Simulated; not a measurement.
**CHF₃O₃S: geometry relaxation (part 1 of 2)**

The run: geometry relaxation of CHF₃O₃S, SMILES O=S(=O)(O)C(F)(F)F. Method and program: HF/STO-3G, RHF.

The geometry comes from this level: PBE0-D4/def2-TZVP.

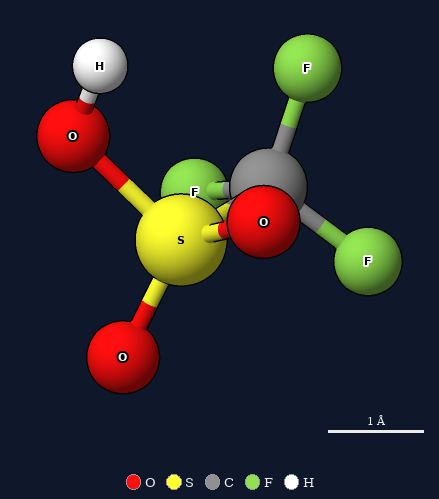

Figure 1. The structure as given in the input (ball-and-stick view, seen at a tilt).

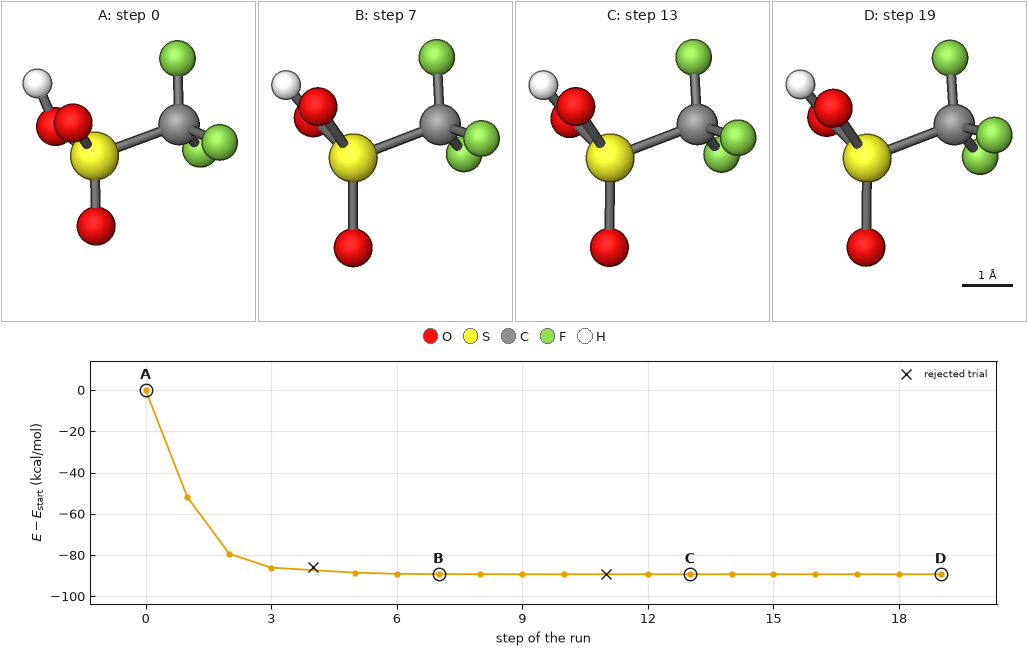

Figure 2. Frames of the relaxation (ball-and-stick view, seen at a tilt) above the curves, on which the letters mark them (the first geometry is step 0 here and step 1 in the log).

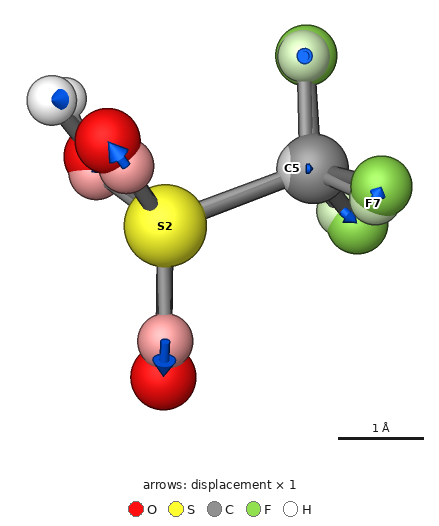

Figure 3. Start (faint) and end (solid) with the displacements as blue arrows, at true length (ball-and-stick view, seen at a tilt). The two geometries are laid on each other by the best rigid fit. The largest move after the best rigid fit is that of O3, 0.51 Å. Largest moves by element: O 0.51 Å, H 0.31 Å, F 0.23 Å, C 0.09 Å, S 0.06 Å. Among the contacts that change: S2–O3 1.414 → 1.836 Å, O1–S2 1.422 → 1.792 Å, S2–O4 1.577 → 1.700 Å, S2–C5 1.848 → 1.912 Å. Among the angles that change: O1–S2–O4 109.3° → 95.3°, O1–S2–O3 123.8° → 135.1°, S2–O4–H9 109.3° → 100.4°. Over 19 geometry steps the energy falls by 89.3 kcal/mol. Largest force component: 9.7 eV/Å at the start, 0.0018 eV/Å at the end. The line search rejected the trial steps at points 4, 11 (counted from 0) and went back. (Atoms are counted from 1 in the order of the input.)

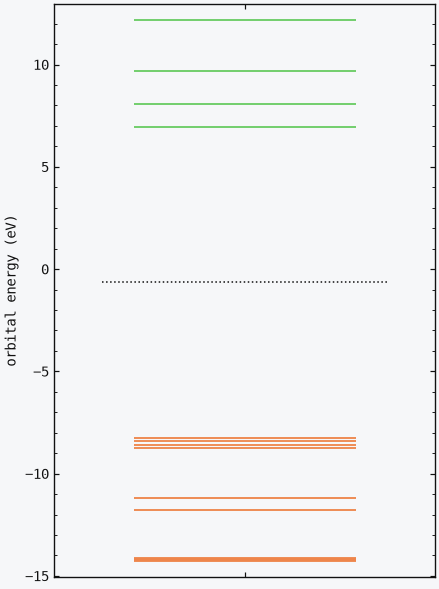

Figure 4. Orbital energies near the frontier; the dotted line parts filled from empty levels, and levels within 0.02 eV of each other stand side by side. Highest filled −8.26 eV, lowest empty 6.95 eV, 15.21 eV apart.

The input that produced these results follows, with the program's output.

## The input
```yaml
crystal:
  periodic: [false, false, false]
  atoms:
    - {symbol: O, position_ang: [1.462890, -0.581870, 0.985740]}
    - {symbol: S, position_ang: [0.298500, -0.778940, 0.194370]}
    - {symbol: O, position_ang: [0.144480, -1.837650, -0.729970]}
    - {symbol: O, position_ang: [-0.972740, -0.777950, 1.128120]}
    - {symbol: C, position_ang: [0.003130, 0.796730, -0.725230]}
    - {symbol: F, position_ang: [-0.076560, 1.801740, 0.138180]}
    - {symbol: F, position_ang: [1.014380, 1.004120, -1.547510]}
    - {symbol: F, position_ang: [-1.120920, 0.723830, -1.412290]}
    - {symbol: H, position_ang: [-0.753170, -0.350000, 1.968590]}
basis:
  gaussian:
    orbitals: STO-3G
hamiltonian:
  xc: hf
relax:
  f_tol: 0.002
output: {orbitals: {seedname: orbitals}}
```

Command:
```bash
dft run molecule.yaml --threads 1 --pin off --max-ram 3480MiB --events-out events.jsonl --progress --plain --runs-dir runs
```

## Log
```
The last accepted step is kept in runs//last_step.txt (removed where the run ends without a failure and the disk answers)
Functional definition: HF
  name "HF"
  exchange = exact_x
  correlation = 0
689 factors; integrals over basis functions are off by at most 9.2e-6 eV
mean field evaluation 1: about -25737.3550 eV, gradient 6.4e1 eV
mean field evaluation 2: about -25737.6197 eV, gradient 6.4e1 eV
mean field evaluation 4: about -25751.2847 eV, gradient 4.8e0 eV
mean field evaluation 8: about -25751.4240 eV, gradient 2.8e-2 eV
mean field -25751.41576651 eV, -946.3470744826 hartree, gradient 8.7e-5 eV, S^2 0.000000; 0 other end points of the search recorded, 0 dependent functions left out
the calculation of the forces begins
reference -25751.41576651 eV, -946.3470744826 hartree; 37, 37 occupied and 8, 8 virtual orbitals, 689 factors
relax step   1: F+E_penalty+E_count = -25751.41576651 eV  Δ(F+E_penalty+E_count) = +0.000e0 eV  max|allowed force component| = 9.683e0 eV/Å  Δτ_max = 0.0000 Å  (27 SCF iters, accepted)
these checks for a lower state are left out or cut short: starts, cluster_reference, orbital_swaps, neighbouring_geometries, increment
689 factors; integrals over basis functions are off by at most 8.8e-6 eV
mean field evaluation 16: about -25753.6702 eV, gradient 4.2e-4 eV
mean field -25753.67016341 eV, -946.4299220408 hartree, gradient 1.8e-5 eV, S^2 0.000000; 0 other end points of the search recorded, 0 dependent functions left out
[... from here on the field's lines of each further geometry are left out, up to the last ...]
relax step   2: F+E_penalty+E_count = -25753.67016341 eV  Δ(F+E_penalty+E_count) = -2.254e0 eV  max|allowed force component| = 5.344e0 eV/Å  Δτ_max = 0.1188 Å  (35 SCF iters, accepted)
relax step   3: F+E_penalty+E_count = -25754.85636135 eV  Δ(F+E_penalty+E_count) = -1.186e0 eV  max|allowed force component| = 1.988e0 eV/Å  Δτ_max = 0.1510 Å  (36 SCF iters, accepted)
relax step   4: F+E_penalty+E_count = -25755.14757166 eV  Δ(F+E_penalty+E_count) = -2.912e-1 eV  max|allowed force component| = 7.642e-1 eV/Å  Δτ_max = 0.1073 Å  (39 SCF iters, accepted)
relax step   5: F+E_penalty+E_count = -25755.13399036 eV  Δ(F+E_penalty+E_count) = +1.358e-2 eV  max|allowed force component| = 1.381e0 eV/Å  Δτ_max = 0.2000 Å  (40 SCF iters, rejected (line search))
relax step   6: F+E_penalty+E_count = -25755.25342654 eV  Δ(F+E_penalty+E_count) = -1.059e-1 eV  max|allowed force component| = 2.295e-1 eV/Å  Δτ_max = 0.0974 Å  (40 SCF iters, accepted)
relax step   7: F+E_penalty+E_count = -25755.27908034 eV  Δ(F+E_penalty+E_count) = -2.565e-2 eV  max|allowed force component| = 2.276e-1 eV/Å  Δτ_max = 0.1000 Å  (42 SCF iters, accepted)
relax step   8: F+E_penalty+E_count = -25755.28365247 eV  Δ(F+E_penalty+E_count) = -4.572e-3 eV  max|allowed force component| = 3.499e-1 eV/Å  Δτ_max = 0.0804 Å  (43 SCF iters, accepted)
relax step   9: F+E_penalty+E_count = -25755.28578912 eV  Δ(F+E_penalty+E_count) = -2.137e-3 eV  max|allowed force component| = 2.595e-1 eV/Å  Δτ_max = 0.0197 Å  (34 SCF iters, accepted)
relax step  10: F+E_penalty+E_count = -25755.28670075 eV  Δ(F+E_penalty+E_count) = -9.116e-4 eV  max|allowed force component| = 5.116e-2 eV/Å  Δτ_max = 0.0168 Å  (35 SCF iters, accepted)
relax step  11: F+E_penalty+E_count = -25755.28687012 eV  Δ(F+E_penalty+E_count) = -1.694e-4 eV  max|allowed force component| = 1.313e-2 eV/Å  Δτ_max = 0.0076 Å  (36 SCF iters, accepted)
relax step  12: F+E_penalty+E_count = -25755.28686436 eV  Δ(F+E_penalty+E_count) = +5.762e-6 eV  max|allowed force component| = 9.077e-3 eV/Å  Δτ_max = 0.0080 Å  (35 SCF iters, rejected (line search))
relax step  13: F+E_penalty+E_count = -25755.28689525 eV  Δ(F+E_penalty+E_count) = -2.513e-5 eV  max|allowed force component| = 3.695e-3 eV/Å  Δτ_max = 0.0038 Å  (35 SCF iters, accepted)
relax step  14: F+E_penalty+E_count = -25755.28691275 eV  Δ(F+E_penalty+E_count) = -1.750e-5 eV  max|allowed force component| = 9.247e-3 eV/Å  Δτ_max = 0.0064 Å  (34 SCF iters, accepted)
relax step  15: F+E_penalty+E_count = -25755.28694354 eV  Δ(F+E_penalty+E_count) = -3.079e-5 eV  max|allowed force component| = 1.450e-2 eV/Å  Δτ_max = 0.0145 Å  (35 SCF iters, accepted)
relax step  16: F+E_penalty+E_count = -25755.28697512 eV  Δ(F+E_penalty+E_count) = -3.158e-5 eV  max|allowed force component| = 2.077e-2 eV/Å  Δτ_max = 0.0225 Å  (32 SCF iters, accepted)
relax step  17: F+E_penalty+E_count = -25755.28699517 eV  Δ(F+E_penalty+E_count) = -2.006e-5 eV  max|allowed force component| = 1.760e-2 eV/Å  Δτ_max = 0.0024 Å  (37 SCF iters, accepted)
relax step  18: F+E_penalty+E_count = -25755.28701993 eV  Δ(F+E_penalty+E_count) = -2.476e-5 eV  max|allowed force component| = 8.008e-3 eV/Å  Δτ_max = 0.0109 Å  (35 SCF iters, accepted)
relax step  19: F+E_penalty+E_count = -25755.28702679 eV  Δ(F+E_penalty+E_count) = -6.852e-6 eV  max|allowed force component| = 4.903e-3 eV/Å  Δτ_max = 0.0082 Å  (35 SCF iters, accepted)
the calculation of the forces begins
reference -25755.28702999 eV, -946.4893407917 hartree; 37, 37 occupied and 8, 8 virtual orbitals, 690 factors
relax step  20: F+E_penalty+E_count = -25755.28702999 eV  Δ(F+E_penalty+E_count) = -3.207e-6 eV  max|allowed force component| = 1.785e-3 eV/Å  Δτ_max = 0.0079 Å  (35 SCF iters, accepted)
690 factors; integrals over basis functions are off by at most 5.5e-6 eV
mean field evaluation 160: about -25730.7859 eV, gradient 7.7e1 eV
mean field evaluation 192: about -25742.1679 eV, gradient 1.7e1 eV
mean field evaluation 224: about -25754.8715 eV, gradient 2.7e-1 eV
mean field -25755.28702999 eV, -946.4893407917 hartree, gradient 1.0e-5 eV, S^2 0.000000; 1 other end points of the search recorded, 0 dependent functions left out
the calculation of the forces begins
reference -25755.28702999 eV, -946.4893407917 hartree; 37, 37 occupied and 8, 8 virtual orbitals, 690 factors
Total energy: -25755.28702999 eV, -946.4893407917 hartree
Atom 0 at     1.579457    -0.492942     1.347457 Å, force    -0.000542     0.000383    -0.000703 eV/Å
Atom 1 at     0.288273    -0.790709     0.140355 Å, force     0.000601    -0.000308     0.000928 eV/Å
Atom 2 at    -0.140363    -2.170822    -0.992373 Å, force    -0.000049     0.000465     0.000087 eV/Å
Atom 3 at    -0.997063    -0.634737     1.241493 Å, force    -0.001281     0.000129    -0.001037 eV/Å
Atom 4 at    -0.009151     0.850580    -0.793688 Å, force    -0.000048     0.001778    -0.001276 eV/Å
Atom 5 at    -0.270377     1.835805     0.113212 Å, force     0.000510    -0.001785    -0.001112 eV/Å
Atom 6 at     1.109694     1.162804    -1.506017 Å, force    -0.001376    -0.000461     0.001163 eV/Å
Atom 7 at    -1.069751     0.716427    -1.638330 Å, force     0.001170     0.000031     0.001119 eV/Å
Atom 8 at    -0.490727    -0.476396     2.087891 Å, force     0.001015    -0.000231     0.000831 eV/Å
Dipole moment:    -0.128006     0.400938     0.156627 e Å
```

## Trajectory as extended XYZ (Å, eV, eV/Å), 20 frames, from step=1 to step=20
```
9
Properties=species:S:1:pos:R:3:forces:R:3 step=1 energy=-25751.41577
O     1.4629   -0.5819    0.9857    9.6829   1.6097   6.9594
S     0.2985   -0.7789    0.1944   -2.3316   4.5065  -0.7660
O     0.1445   -1.8377   -0.7300   -1.4551  -9.6112  -8.0949
O    -0.9727   -0.7780    1.1281   -5.4977  -0.3201   2.5176
C     0.0031    0.7967   -0.7252   -0.4199   0.7564   0.1262
F    -0.0766    1.8017    0.1382   -0.1731   2.3064   2.0060
F     1.0144    1.0041   -1.5475    2.5767   0.4881  -2.0688
F    -1.1209    0.7238   -1.4123   -2.8655  -0.2339  -1.7660
H    -0.7532   -0.3500    1.9686    0.4833   0.4981   1.0865
9
Properties=species:S:1:pos:R:3:forces:R:3 step=2 energy=-25753.67016
O     1.5387   -0.6242    1.0569    5.2552   0.8285   3.9723
S     0.3214   -0.8179    0.1994   -1.7190   3.5464  -0.7498
O     0.1466   -1.9527   -0.7597   -0.8569  -5.3437  -4.3303
O    -1.0117   -0.7776    1.1561   -2.9000  -0.0260   1.4047
C    -0.0060    0.8389   -0.7504   -0.1909   0.6723  -0.2118
F    -0.0913    1.8667    0.1382   -0.0329   0.2321   0.2803
F     1.0313    1.0599   -1.5966    0.3693   0.0869  -0.3095
F    -1.1614    0.7598   -1.4571   -0.4007  -0.0815  -0.2183
H    -0.7676   -0.3530    2.0132    0.4759   0.0851   0.1624
9
Properties=species:S:1:pos:R:3:forces:R:3 step=3 energy=-25754.85636
O     1.6164   -0.6710    1.1756    1.5775   0.3242   1.4683
S     0.3445   -0.8326    0.1838   -1.3893   1.9876  -0.4153
O     0.1276   -2.0970   -0.7996   -0.3372  -1.8355  -1.4545
O    -1.0667   -0.7098    1.1431   -0.0155   0.1776   0.4964
C    -0.0105    0.8730   -0.7719    0.1120  -0.1023  -0.0033
F    -0.1221    1.8756    0.1520    0.0509  -0.2390  -0.1596
F     1.0193    1.1416   -1.6277   -0.2370  -0.0745   0.2119
F    -1.1801    0.7627   -1.4673    0.2417  -0.0254   0.1293
H    -0.7284   -0.3426    2.0121   -0.0031  -0.2128  -0.2732
9
Properties=species:S:1:pos:R:3:forces:R:3 step=4 energy=-25755.14757
O     1.6214   -0.6341    1.2610    0.4007   0.2211   0.5586
S     0.3221   -0.7913    0.1652   -0.6070   0.6858  -0.2061
O     0.0831   -2.1500   -0.8390   -0.1626  -0.6518  -0.5933
O    -1.0792   -0.6635    1.1499    0.7642   0.2883   0.6744
C    -0.0051    0.8826   -0.7931    0.0029  -0.3603   0.2618
F    -0.1274    1.8707    0.1386    0.0134   0.0615  -0.0840
F     1.0246    1.1572   -1.6390   -0.0624  -0.0641   0.0828
F    -1.1687    0.7553   -1.4884    0.0457   0.0725  -0.0496
H    -0.6708   -0.4270    2.0448   -0.3948  -0.2530  -0.6446
```

The run behind this (9 atoms in its input) took 36 s (wall time) on one thread of Arm Neoverse V1. The host was shared, so the time is rough. The program was a development build.
